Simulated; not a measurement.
CH5AsS: several calculations on one system

Part 1: Relaxation

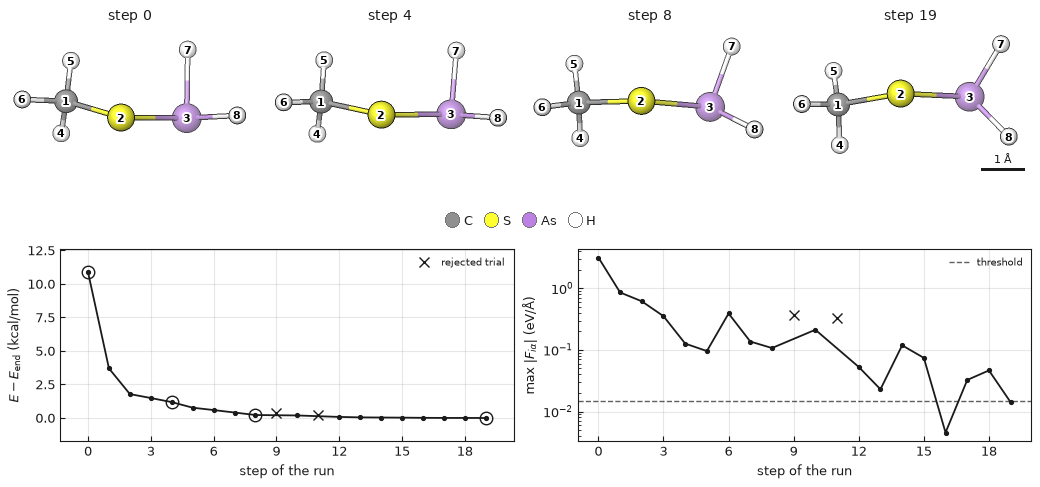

Frames of a relaxation of CH5AsS, marked on the history of the run. A ball-and-stick model, seen from a free direction.

The run was meant to prepare an end point of a later path (torsion) calculation, from a guessed geometry; whether the relaxed structure still is that end point isn't judged here.

All numbers below come from an electronic-structure code, RHF/def2-mTZVP. (no spin polarisation; force threshold 0.015 eV/Å; at most 40 steps)

> What happens along the run?

The largest move after the best rigid fit is that of H7, 0.93 Å. Largest moves by element: H 0.93 Å, S 0.58 Å, As 0.51 Å, C 0.21 Å. Among the contacts that change: As3–H7 1.617 → 1.510 Å, C1–H6 1.182 → 1.080 Å, As3–H8 1.569 → 1.511 Å, C1–S2 1.782 → 1.828 Å. Bond angles that change, for instance: C1–S2–As3 91.4° → 100.4°, H7–As3–H8 89.1° → 93.9°, S2–As3–H7 92.5° → 97.2°. Among other motions, groups turn about S2–As3 by about 60°. The energy falls by 10.9 kcal/mol in 17 accepted moves (19 points after the start). Largest force component: 3.2 eV/Å at the start, 0.014 eV/Å at the end. The line search rejected the trial steps at points 9, 11 of the run, counted from 0. The forces were under the threshold at step 16 (counted from 0), but the run went on from there. From step 0 to 4: H7 moves most (0.21 Å), energy −9.70 kcal/mol. From step 4 to 8: H7 moves most (0.41 Å), energy −0.96 kcal/mol. From step 8 to 19: H7 moves most (0.38 Å), energy −0.22 kcal/mol.

Part 2: Relaxation

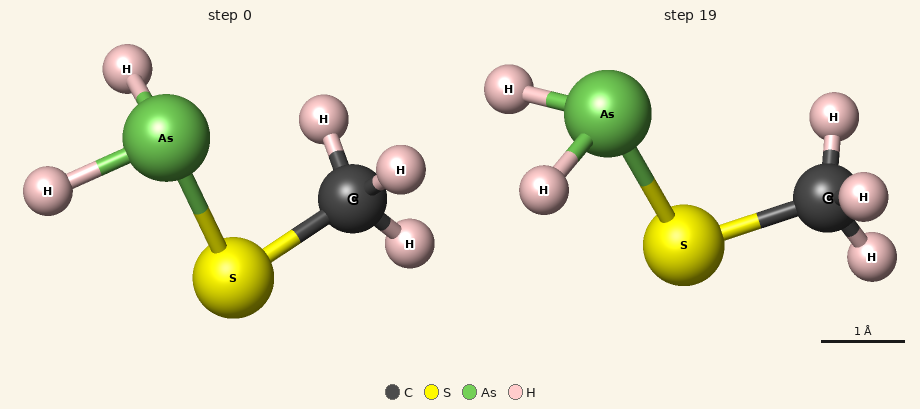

The structure of CH$_{5}$AsS before (left) and after (right) a relaxation, at one scale.

A ball-and-stick model, seen at a tilt.

The run was meant to prepare an end point of a later path (torsion) calculation, from a guessed geometry; whether the relaxed structure still is that end point isn't judged here.

Method: RHF/def2-mTZVP. (no spin polarisation; force threshold 0.015 eV/Å; at most 40 steps)

Describe what moved and what it gained.

Over 16 accepted moves (19 points after the start) the energy falls by 0.484 eV. The largest force component goes from 2.9 to 0.011 eV/Å. The line search rejected the trial steps at points 9, 11, 18 of the run, counted from 0. The forces were under the threshold at step 13 (counted from 0), but the run went on from there. The largest move after the best rigid fit is that of an H atom, 0.98 Å. By element the largest moves are H 0.98 Å, S 0.58 Å, As 0.52 Å, C 0.18 Å. Some distances before and after: As–H 1.617 → 1.510 Å, C–H 1.182 → 1.079 Å, As–H 1.569 → 1.510 Å, C–S 1.782 → 1.829 Å. Bond angles that change, for instance: C–S–As 91.4° → 100.4°, S–C–H 113.1° → 106.3°, H–As–H 89.1° → 93.9°. Among other motions, groups turn about As–S by about 60°. Cost: 40 s on 1 thread of Arm Neoverse V2, on a shared host, peak memory 0.18 GiB.

Part 3: Path

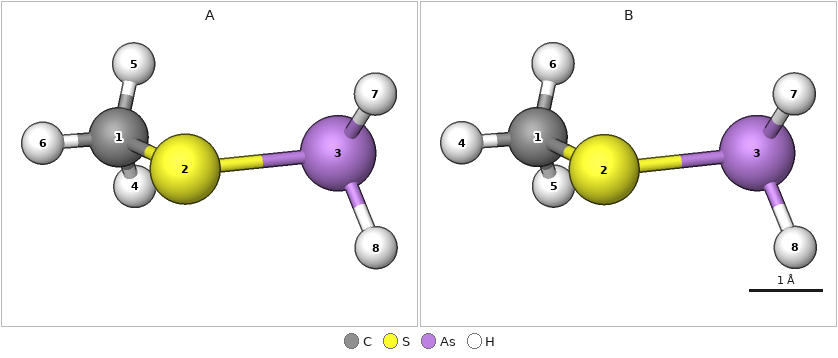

The two relaxed end points of a path for CH5AsS. Style: ball-and-stick. Shown at a tilt.

Method: RHF/def2-mTZVP.

Input file:
```yaml
crystal:
  periodic: [false, false, false]
  atoms:
    - { symbol: C, position_ang: [-0.766836, 1.130962, -0.433502] }
    - { symbol: S, position_ang: [-0.2449, 0.113423, 0.993226] }
    - { symbol: As, position_ang: [1.052188, -1.400433, -0.040856] }
    - { symbol: H, position_ang: [-1.317997, 0.545223, -1.152251] }
    - { symbol: H, position_ang: [0.079307, 1.597579, -0.913087] }
    - { symbol: H, position_ang: [-1.41331, 1.899848, -0.037437] }
    - { symbol: H, position_ang: [2.228783, -1.316592, 0.90237] }
    - { symbol: H, position_ang: [0.474865, -2.62711, 0.625637] }
basis:
  gaussian: { orbitals: def2-mTZVP }
hamiltonian:
  xc: hf
neb:
  order_check: false
  images: 7
  f_tol: 0.05
  max_iterations: 60
  initial_path: idpp
  final_atoms:
    - { symbol: C, position_ang: [-0.82161047, 1.07438306, -0.47415083] }
    - { symbol: S, position_ang: [-0.70918302, -0.35971068, 0.65507331] }
    - { symbol: As, position_ang: [1.36238869, -1.08553504, 0.1820136] }
    - { symbol: H, position_ang: [-1.80068655, 1.50381481, -0.32142389] }
    - { symbol: H, position_ang: [-0.7292095, 0.77036812, -1.50503973] }
    - { symbol: H, position_ang: [-0.07375914, 1.81642138, -0.24210344] }
    - { symbol: H, position_ang: [1.84447616, -1.22705233, 1.60634281] }
    - { symbol: H, position_ang: [1.01968384, -2.54978931, 0.04338817] }
```

Command:
```bash
dft run input.yaml --threads 1 --pin off --max-ram 2048MiB --backend cpu --events-out ev --progress --plain --runs-dir out
```

### Predict the minimum-energy path and its barrier.

The two ends have the same energy, and the highest point, image 4, lies 0.052 eV above the start. The motion is a rotation about the C1–S2 bond by about 120°. No bond forms or breaks between the ends. Bond angles that change up to the highest image, for instance: S2–C1–H6 106.3° → 108.9°, S2–C1–H4 111.3° → 108.9°. The band converged in 4 iterations, with a climbing image at the top. At the top, the vibrational analysis gives one imaginary mode (136i cm⁻¹), as a transition state must have.

Energies of the converged images:

| image | path (Å) | E (eV) |
| --- | --- | --- |
| 0 | 0.00 | 0.000 |
| 1 | 0.37 | 0.007 |
| 2 | 0.74 | 0.024 |
| 3 | 1.11 | 0.043 |
| 4 | 1.48 | 0.052 |
| 5 | 1.84 | 0.044 |
| 6 | 2.21 | 0.025 |
| 7 | 2.58 | 0.007 |
| 8 | 2.95 | 0.000 |

The geometry at the top of the path:

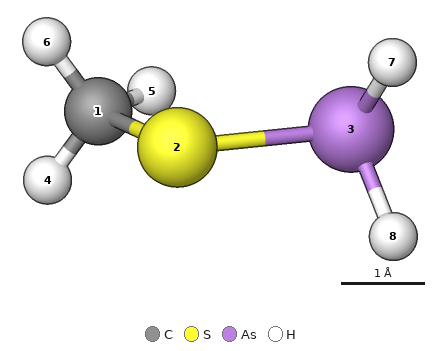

The run took 63 s on 1 thread of Arm Neoverse V2 (shared host), peak memory 0.28 GiB.
